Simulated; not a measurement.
# Zn5CdTe6: a closer look at a trial structure

The task, for Zn5CdTe6: compute bands, density of states and charges, tighten the relaxation and compute its phonons.

Method: DFT PBE, scalar-relativistic, plane waves, PAW.

1 further run of the same task is left out (it didn't finish). Runs told in other sessions of the task aren't counted.

### Step 1. The starting structure

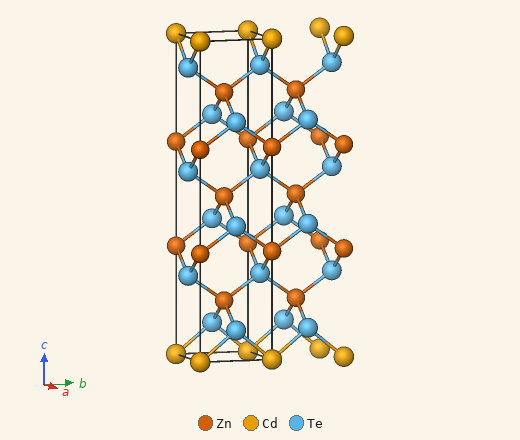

Start, viewed slightly off an axis; zinc orange, cadmium amber, tellurium blue. 1×2×1 cells are drawn. Atoms on the faces are drawn again on the opposite ones.

Structure file:

```
Zn Cd Te
1.0
     4.41486    0.00000    0.00000
     0.00000    4.41486    0.00000
     0.00000    0.00000   18.80934
Zn Cd Te
5 1 6
Direct
  0.50000 0.50000 0.17526
  0.00000 0.00000 0.33764
  0.50000 0.50000 0.50000
  0.00000 0.00000 0.66236
  0.50000 0.50000 0.82474
  0.00000 0.00000 0.00000
  0.50000 0.00000 0.25648
  0.00000 0.50000 0.41882
  0.50000 0.00000 0.58118
  0.00000 0.50000 0.74352
  0.50000 0.00000 0.90539
  0.00000 0.50000 0.09461
```

The cell was relaxed beforehand at this level, from a generated guess; it needn't be the stable form of this composition. At a tolerance of 0.02 Å it has space group P-4m2 (No. 115); it has 30.55 Å³/atom, an uncorrected energy of -0.46 eV/atom over the elements.

### Step 2. Electronic structure at the relaxed geometry

input.yaml

```yaml
crystal:
  lattice:
    - [4.4148632, 0.0, 0.0]
    - [0.0, 4.4148632, 0.0]
    - [0.0, 0.0, 18.809343]
  atoms:
    - { symbol: Zn, position: [0.5, 0.5, 0.175264] }
    - { symbol: Zn, position: [0.0, 0.0, 0.337637] }
    - { symbol: Zn, position: [0.5, 0.5, 0.5] }
    - { symbol: Zn, position: [0.0, 0.0, 0.662363] }
    - { symbol: Zn, position: [0.5, 0.5, 0.824736] }
    - { symbol: Cd, position: [0.0, 0.0, 0.0] }
    - { symbol: Te, position: [0.5, 0.0, 0.25648] }
    - { symbol: Te, position: [0.0, 0.5, 0.418818] }
    - { symbol: Te, position: [0.5, 0.0, 0.581182] }
    - { symbol: Te, position: [0.0, 0.5, 0.74352] }
    - { symbol: Te, position: [0.5, 0.0, 0.905391] }
    - { symbol: Te, position: [0.0, 0.5, 0.094609] }
basis:
  ecutwfc: 420
kpoints:
  mp_grid: { grid: [6, 6, 2] }
  band_path:
    path:
      - [[0.0, 0.0, 0.0], [0.0, 0.5, 0.0], [0.5, 0.5, 0.0], [0.0, 0.0, 0.0], [0.0, 0.0, 0.5], [0.0, 0.5, 0.5], [0.5, 0.5, 0.5], [0.0, 0.0, 0.5]]
      - [[0.0, 0.5, 0.0], [0.0, 0.5, 0.5]]
      - [[0.5, 0.5, 0.0], [0.5, 0.5, 0.5]]
    npoints: 10
hamiltonian:
  xc: pbe
scf:
  occupations: { method: gaussian, width: 0.02 }
  n_extra_bands: 30
output:
  forces: true
  stress: true
  eigenvalues: true
  populations: true
  dos: { projected: true, de: 0.02, nscf_kmesh: { grid: [9, 9, 3] } }
  bader: false
  write_density: true
  write_potential: true
  elf: true
  volumetric_format: npy
```

On the command line:

```console
$ dft run input.yaml --threads 4 --pin off --max-ram 8192MiB --backend cpu --events-out ev --progress --plain --runs-dir out
```

The program printed:

```text
Warning: RAYON_NUM_THREADS=4 ignored (pool sized by the plan → 4); use --threads N
scf.n_extra_bands = 30 over 88 filled bands (N_el = 176.0): the run solves 118 bands
Engine: dft, x86_64-unknown-linux-gnu
Pseudopotentials: kind: paw
Pseudopotential: Zn, paw, valence charge 12, recommended cutoff 420 eV (normal), Zn.paw
Pseudopotential: Cd, paw, valence charge 20, recommended cutoff 420 eV (normal), Cd.paw
Pseudopotential: Te, paw, valence charge 16, recommended cutoff 420 eV (normal), Te.paw
Functional definition: PBE
  parameter kappa = 0.804
  parameter beta = 0.06672455060314922
  exchange = pbe_x(kappa = kappa, mu = beta*pi^2/3)
  correlation = pbe_c(beta = beta)
Crystal: 12 atoms, lattice volume = 366.613 Å³
Basis set: ecut = 420 eV, 7239 PW (Γ), exchange–correlation on 60×60×256 points (8 copies of the dense FFT grid, shifted against one another)
Bands: 118, of which v1, the nominal top of the filled ones, is band 88 counted from 1 (87 counted from 0)
Symmetry: 8 space group operations
Space group: P-4m2 (ITA 115), of the structure as read, at distance tolerance 7.2e-5 Å
k-points: 20 of 72
Non-local potential: Zn, projectors of the file, l = 0: 2, l = 1: 2, l = 2: 3, l = 3: 1
Non-local potential: Cd, projectors of the file, l = 0: 3, l = 1: 2, l = 2: 2, l = 3: 1
Non-local potential: Te, projectors of the file, l = 0: 2, l = 1: 2, l = 2: 2, l = 3: 2
PAW form: soft (Blöchl's): semilocal exchange-correlation on the pseudo side does not see the compensation charge
PAW one-centre angular grid: Zn, 590 points (default); XC on 64 Gauss nodes
PAW one-centre angular grid: Cd, 590 points (default); XC on 64 Gauss nodes
PAW one-centre angular grid: Te, 590 points (default); XC on 64 Gauss nodes
Initial density: superposition of atomic densities (neutral atoms: chi_scale 0, normalization atom), corrected by the library's trained network
Initial wavefunctions: pseudopotential atomic-orbital guess
Functional: x = pbe(κ = 0.804, μ = 0.2195149727645171), c = pbe(β = 0.06672455060314922)
SCF iter   1: F=—  HF=-66734.883283 eV  |F-HF|=—  |Δ(HF+E_count)|=         —  Δρ=1.09e-3  dr2=9.61e-3  ethr=1.77e-3  ⟨swp⟩=6.8  Hψ=9887  notcnv=0  defer=210
preconditioner: auto → Resta (q_TF=auto, 2.414 Å⁻¹)  ε∞=4.0  [insulator: Δε(μ)=0.923 eV  Ē_g=11.552 eV  σ=0.020 eV  W_gap=1.00  n_scr=86 (ndim 8)  ℏωp=20.2 eV  f_vac=0.133  D(μ)=0.00/eV (n_scr^D=0)  ε∞_Penn≈4.0]
SCF iter   2: F=—  HF=-66734.881618 eV  |F-HF|=—  |Δ(HF+E_count)|=   1.66e-3  Δρ=6.89e-4  dr2=3.10e-3  ethr=5.46e-6  ⟨swp⟩=2.1  Hψ=3922  notcnv=0  defer=467
SCF iter   3: F=—  HF=-66734.881908 eV  |F-HF|=—  |Δ(HF+E_count)|=   2.90e-4  Δρ=5.64e-4  dr2=7.49e-4  ethr=1.76e-6  ⟨swp⟩=2.0  Hψ=3070  notcnv=0  defer=467
SCF iter   4: F=—  HF=-66734.881601 eV  |F-HF|=—  |Δ(HF+E_count)|=   3.07e-4  Δρ=1.30e-4  dr2=1.12e-4  ethr=4.25e-7  ⟨swp⟩=2.0  Hψ=2748  notcnv=0  defer=467
SCF iter   5: F=—  HF=-66734.881612 eV  |F-HF|=—  |Δ(HF+E_count)|=   1.09e-5  Δρ=7.71e-5  dr2=3.35e-5  ethr=6.34e-8  ⟨swp⟩=2.0  Hψ=2917  notcnv=0  defer=467
SCF iter   6: F=—  HF=-66734.881403 eV  |F-HF|=—  |Δ(HF+E_count)|=   2.09e-4  Δρ=3.19e-5  dr2=5.69e-6  ethr=1.91e-8  ⟨swp⟩=2.0  Hψ=2964  notcnv=0  defer=467
SCF iter   7: F=—  HF=-66734.881409 eV  |F-HF|=—  |Δ(HF+E_count)|=   6.74e-6  Δρ=1.28e-5  dr2=5.25e-7  ethr=3.23e-9  ⟨swp⟩=2.0  Hψ=3624  notcnv=0  defer=467
SCF iter   8: F=—  HF=-66734.881410 eV  |F-HF|=—  |Δ(HF+E_count)|=   7.77e-7  Δρ=8.51e-6  dr2=2.02e-7  ethr=2.98e-10  ⟨swp⟩=2.0  Hψ=2964  notcnv=0  defer=467
SCF iter   9: F=-66734.881410 eV  HF=-66734.881410 eV  |F-HF|=2.38e-8  |Δ(HF+E_count)|=   7.36e-8  Δρ=2.48e-6  dr2=2.52e-8  ethr=5.68e-11  ⟨swp⟩=18.2  Hψ=20309  notcnv=0
SCF 1 converged in 9 iterations: F = -66734.881410 eV  dr2 = 2.52e-8
NSCF: frozen V_eff on 93 k-points
NSCF: frozen V_eff on 30 k-points
SCF converged after 9 iterations
Free energy (F): -66734.881410 eV
Harris-Foulkes:  -66734.881410 eV  (|F-HF|=2.38e-8)
Internal energy: -66734.881410 eV  (E = F + TS)
E sigma→0 (E₀):  -66734.881410 eV
Fermi energy:    7.030714 eV
--- Per-component energies (eV) ---
  E_band       = -2219.377392
  E_kinetic    = 2239.168767
  E_local      = -22500.628172  (includes V_loc(G=0)·N_el)
  E_nonlocal   = 1242.102270
  E_hartree    = 11355.483782
  E_xc         = -1604.610141
  E_vxc        = -1101.110923  (∫ρ·V_xc dr)
  E_paw        = -41199.688722  (= ΣΔE_a)
  E_vpaw       = -4809.880558  (= ΣTr[D̂ρ^β])
  E_aug_tail   = -0.002935  (compensation charges beyond the density's cutoff)
  E_ewald      = -16266.706259
  E_smearing   = -0.000000  (= −TS)
  E_closure    = -0.000000  (closes the sum)
  Σ components = -66734.881410   (vs F -66734.881410, Δ=0.00e0)
--- Forces (eV/Å), atoms counted from 1 ---
  atom   1  Zn     0.00000000     0.00000000    -0.00318065
  atom   2  Zn     0.00000000     0.00000000     0.00132352
  atom   3  Zn     0.00000000     0.00000000     0.00000000
  atom   4  Zn     0.00000000     0.00000000    -0.00132352
  atom   5  Zn    -0.00000000     0.00000000     0.00318065
  atom   6  Cd    -0.00000000     0.00000000     0.00000000
  atom   7  Te     0.00000000     0.00000000     0.00154682
  atom   8  Te     0.00000000     0.00000000     0.00129317
  atom   9  Te     0.00000000     0.00000000    -0.00129317
  atom  10  Te     0.00000000     0.00000000    -0.00154682
  atom  11  Te     0.00000000     0.00000000     0.00431104
  atom  12  Te     0.00000000     0.00000000    -0.00431104
  max |Σ_I F_I| component: 1.56e-17 eV/Å
--- Stress (GPa, compression-positive) ---
        0.006659       0.000000       0.000000
        0.000000       0.006659       0.000000
        0.000000       0.000000       0.003308
  P = ⅓ Tr σ = 0.0055 GPa (0.055 kbar)
--- Band table (eV; the first three rows and the last of 20) ---
  k-point 0: bands = ["-95.5613", "-56.6303", "-56.6303", "-56.6097", "-29.5731", "-29.5731", "-29.5723", "-29.5719", "-29.5696", "-29.5696", "-29.5693", "-29.5693", "-29.5687", "-29.5687", "-29.5681", "-29.5681", "-29.5647", "-29.5647", "-29.5639", "-29.5635", "-29.5620", "-29.5619", "-29.5616", "-29.5614", "-29.5145", "-29.5145", "-29.5100", "-29.5100", "-29.5041", "-29.5041", "-29.4948", "-29.4946", "-29.4907", "-29.4906", "-4.9077", "-4.7273", "-4.6013", "-4.2295", "-4.1231", "-3.8964", "-1.6150", "-1.6150", "-1.5020", "-1.4939", "-1.4390", "-0.1853", "-0.1853", "-0.1844", "-0.1756", "-0.1656", "-0.1656", "-0.1450", "-0.1322", "-0.1322", "-0.1276", "-0.0991", "-0.0991", "-0.0707", "-0.0698", "-0.0698", "-0.0219", "0.0137", "0.0159", "0.0165", "0.0190", "0.0244", "0.0313", "0.0366", "0.0449", "0.1765", "1.8697", "2.7750", "2.8038", "4.5336", "4.5336", "4.6480", "4.6833", "4.8606", "4.8606", "5.0458", "5.0458", "5.8303", "5.8303", "5.9761", "5.9761", "6.5150", "6.5636", "6.5636", "7.4975", "8.7823", "8.8865", "9.0267", "9.0348", "9.2122", "9.3733", "9.7906", "9.8316", "10.2394", "10.2835", "11.0423", "11.0423", "11.0508", "12.0616", "12.0616", "12.1586", "12.1586", "13.5170", "13.8399", "13.9612", "14.1940", "14.1940", "14.3067", "14.3067", "14.3331", "14.5872", "15.5990", "15.6123", "15.9726"]
  k-point 1: bands = ["-95.5613", "-56.6303", "-56.6303", "-56.6097", "-29.5731", "-29.5730", "-29.5723", "-29.5719", "-29.5696", "-29.5696", "-29.5693", "-29.5693", "-29.5687", "-29.5687", "-29.5681", "-29.5681", "-29.5647", "-29.5647", "-29.5639", "-29.5635", "-29.5619", "-29.5619", "-29.5616", "-29.5614", "-29.5145", "-29.5145", "-29.5100", "-29.5100", "-29.5041", "-29.5041", "-29.4948", "-29.4946", "-29.4907", "-29.4906", "-4.8904", "-4.7891", "-4.4890", "-4.3658", "-4.0160", "-3.9349", "-1.6150", "-1.6150", "-1.5020", "-1.4939", "-1.4390", "-0.1858", "-0.1858", "-0.1853", "-0.1712", "-0.1639", "-0.1639", "-0.1521", "-0.1345", "-0.1345", "-0.1258", "-0.0972", "-0.0972", "-0.0717", "-0.0704", "-0.0704", "-0.0226", "0.0125", "0.0137", "0.0164", "0.0191", "0.0244", "0.0313", "0.0366", "0.0762", "0.1469", "2.1185", "2.1479", "3.6502", "3.6782", "4.5721", "4.5721", "4.7235", "4.7235", "5.3028", "5.3028", "5.4817", "5.4817", "5.7008", "5.7625", "6.3120", "6.3120", "6.4151", "6.4151", "8.2597", "8.2897", "8.7698", "8.8752", "9.1294", "9.2156", "9.4613", "9.5451", "10.0970", "10.1282", "10.7126", "10.7770", "11.3068", "11.3068", "11.3820", "11.3820", "13.0691", "13.0691", "13.1789", "13.1789", "13.3007", "13.7820", "14.3411", "14.3833", "14.9131", "15.0955", "15.2873", "15.2873", "15.4319", "15.4319"]
  k-point 2: bands = ["-95.5613", "-56.6303", "-56.6303", "-56.6097", "-29.5728", "-29.5728", "-29.5720", "-29.5718", "-29.5696", "-29.5695", "-29.5693", "-29.5692", "-29.5688", "-29.5687", "-29.5682", "-29.5681", "-29.5647", "-29.5647", "-29.5639", "-29.5636", "-29.5619", "-29.5619", "-29.5615", "-29.5613", "-29.5146", "-29.5145", "-29.5100", "-29.5098", "-29.5042", "-29.5041", "-29.4947", "-29.4944", "-29.4907", "-29.4906", "-4.7972", "-4.6333", "-4.5191", "-4.1916", "-4.0951", "-3.9012", "-1.6123", "-1.6050", "-1.4774", "-1.4610", "-1.4481", "-0.1782", "-0.1744", "-0.1702", "-0.1616", "-0.1607", "-0.1484", "-0.1373", "-0.1338", "-0.1280", "-0.1162", "-0.1050", "-0.0791", "-0.0742", "-0.0540", "-0.0430", "-0.0114", "0.0131", "0.0147", "0.0161", "0.0217", "0.0252", "0.0280", "0.0313", "0.0699", "0.2037", "1.9253", "2.5367", "2.5862", "3.8624", "3.8938", "4.0822", "4.6072", "4.6863", "4.7349", "4.9846", "5.1633", "5.1881", "5.8538", "5.9251", "5.9968", "6.0104", "6.1680", "6.4868", "8.5249", "8.9056", "8.9549", "9.0800", "9.2683", "9.5507", "10.1313", "10.4323", "10.5607", "10.8997", "10.9644", "11.0429", "11.1963", "11.6216", "11.9262", "12.0152", "12.0211", "12.2165", "12.7831", "12.8504", "13.5403", "13.6430", "14.1881", "14.4988", "14.6837", "14.8031", "14.9295", "15.0655", "15.4038", "15.4755"]
  k-point 19: bands = ["-95.5613", "-56.6304", "-56.6304", "-56.6097", "-29.5713", "-29.5713", "-29.5704", "-29.5704", "-29.5701", "-29.5700", "-29.5698", "-29.5697", "-29.5691", "-29.5687", "-29.5681", "-29.5681", "-29.5651", "-29.5651", "-29.5642", "-29.5642", "-29.5613", "-29.5613", "-29.5608", "-29.5608", "-29.5150", "-29.5147", "-29.5091", "-29.5091", "-29.5046", "-29.5041", "-29.4934", "-29.4934", "-29.4910", "-29.4910", "-3.9536", "-3.9536", "-3.8945", "-3.8945", "-3.8917", "-3.8917", "-1.5331", "-1.5035", "-1.4673", "-1.2929", "-1.2929", "-0.1161", "-0.1145", "-0.1137", "-0.0974", "-0.0942", "-0.0726", "-0.0726", "-0.0663", "-0.0604", "-0.0604", "-0.0571", "-0.0445", "-0.0286", "-0.0146", "0.0034", "0.0178", "0.0179", "0.0310", "0.0314", "0.1144", "0.1144", "0.2150", "0.2150", "0.2495", "0.2495", "1.7729", "1.7831", "1.8037", "1.8549", "1.8811", "2.5655", "3.9620", "4.0075", "4.1961", "4.1961", "4.3487", "4.4284", "4.4485", "4.4485", "4.4529", "4.4688", "4.5174", "4.5174", "9.1069", "9.2661", "9.3056", "9.4223", "9.4223", "9.4320", "9.4656", "9.4656", "10.8530", "10.8829", "11.3936", "11.3936", "12.1950", "12.1950", "12.7513", "12.7665", "14.9315", "14.9627", "14.9627", "14.9841", "15.0704", "15.1017", "15.1980", "15.1980", "16.3337", "16.4191", "16.4589", "16.5218", "16.5837", "16.9495"]
--- Löwdin populations: 12 sites ---
  site symbol       q [e]
     0     Zn     10.8741
     1     Zn     10.8775
     2     Zn     10.8774
     3     Zn     10.8775
     4     Zn     10.8741
     5     Cd     18.8719
     6     Te     16.8937
     7     Te     16.8981
     8     Te     16.8981
     9     Te     16.8937
    10     Te     16.9141
    11     Te     16.9141
  spilling = 0.007590 (of n_electrons = 176.000000)
```

It took 64 s on 4 threads of Intel Xeon 6975P-C (Granite Rapids), shared host; peak memory 2.8 GiB.

Site by site:

```
atom  Löwdin electrons
 Zn1             10.87
 Zn2             10.88
 Zn3             10.88
 Zn4             10.88
 Zn5             10.87
 Cd6             18.87
 Te7             16.89
 Te8             16.90
 Te9             16.90
Te10             16.89
Te11             16.91
Te12             16.91
```

The Löwdin counts miss 1.34 of the 176 electrons, which the atomic orbitals do not span, so they are no charges.

bands.tsv at the labelled points (eV, zero at the valence-band top; the bands nearest the gap):

```tsv
point	band 85	band 86	band 87	band 88	band 89	band 90	band 91	band 92
Γ	-0.59	-0.05	0.00	0.00	0.93	2.22	2.32	2.46
X	-0.91	-0.91	-0.89	-0.50	2.07	2.08	2.11	2.17
M	-2.01	-1.98	-1.98	-1.95	2.25	2.43	2.52	2.52
Γ	-0.59	-0.05	0.00	0.00	0.93	2.22	2.32	2.46
Z	-0.25	-0.25	-0.15	-0.15	1.70	1.73	2.21	2.31
R	-0.89	-0.83	-0.82	-0.50	1.68	1.71	2.69	2.77
A	-2.11	-2.09	-2.05	-2.05	2.54	2.70	2.74	2.86
Z	-0.25	-0.25	-0.15	-0.15	1.70	1.73	2.21	2.31
X	-0.91	-0.91	-0.89	-0.50	2.07	2.08	2.11	2.17
R	-0.89	-0.83	-0.82	-0.50	1.68	1.71	2.69	2.77
M	-2.01	-1.98	-1.98	-1.95	2.25	2.43	2.52	2.52
A	-2.11	-2.09	-2.05	-2.05	2.54	2.70	2.74	2.86
```

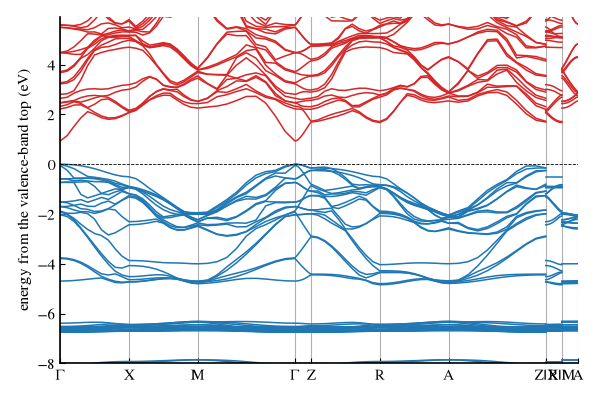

Bands along the path; filled bands blue, empty bands red. Deeper bands lie below the window drawn.

States per cell in windows of 1 eV, from dos.tsv and pdos.tsv (zero at the valence-band top):

```
from  to  total  Zn 4s  Zn 3d  Te 5p
  -8  -7   3.20   0.02   0.05   0.05
  -7  -6  50.00   0.18  48.49   0.96
  -6  -5   0.00   0.00   0.00   0.00
  -5  -4   7.61   2.38   0.22   4.40
  -4  -3   3.08   0.47   0.13   1.79
  -3  -2   7.91   0.27   0.21   6.89
  -2  -1  11.98   0.16   0.29  10.77
  -1   0   5.42   0.03   0.15   4.94
   0   1   0.00   0.00   0.00   0.00
   1   2   0.36   0.15   0.00   0.09
   2   3   7.42   2.28   0.02   2.14
   3   4   6.56   1.53   0.01   1.51
   4   5   8.79   0.53   0.01   0.65
   5   6  10.23   0.26   0.01   0.50
```

A further 87 or so states lie below the table's range.

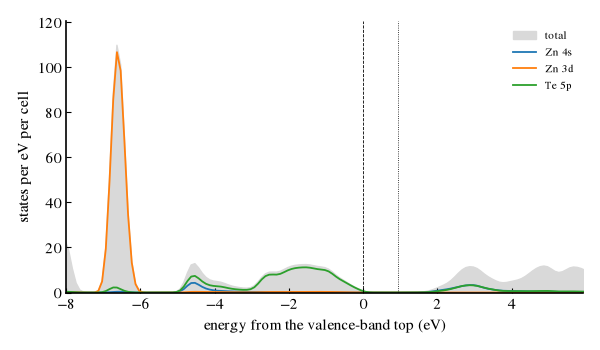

Total and projected density of states, smoothed over about 0.40 eV. The dotted line marks the lowest empty level found on the path.

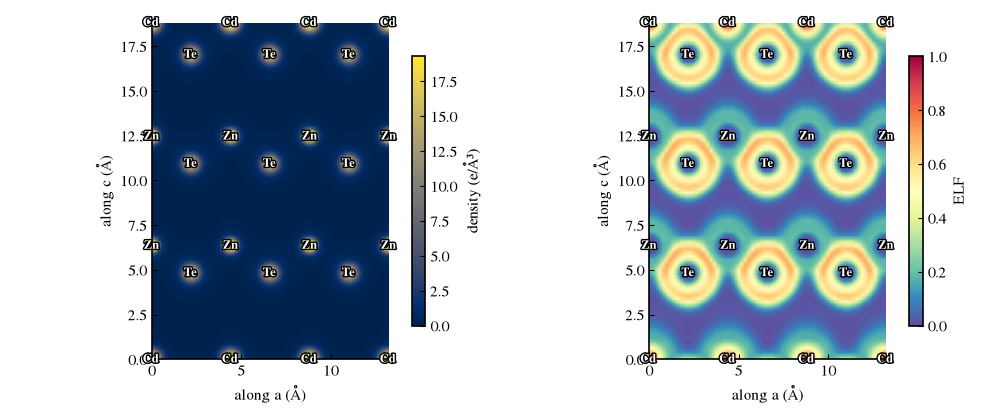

Density (left) and ELF (right) in a lattice plane of the grid's cell (edges 4.41 and 18.81 Å, at 0.000 of the third edge), which holds Zn and Cd and Te. Only atoms in the plane are labelled; the density scale stops at 19.28 e/Å³. Both are smooth fields of the valence electrons: close to the nuclei they are not physical.

Outside the cores ELF peaks at 0.71 on the Te–Zn line, 1.3 Å from Te; 0.70 beside Te, off the lines to its neighbours, 1.3 Å from Te; 0.69 on the Te–Cd line, 1.3 Å from Te.

(Part 1 of 3 ends here.)
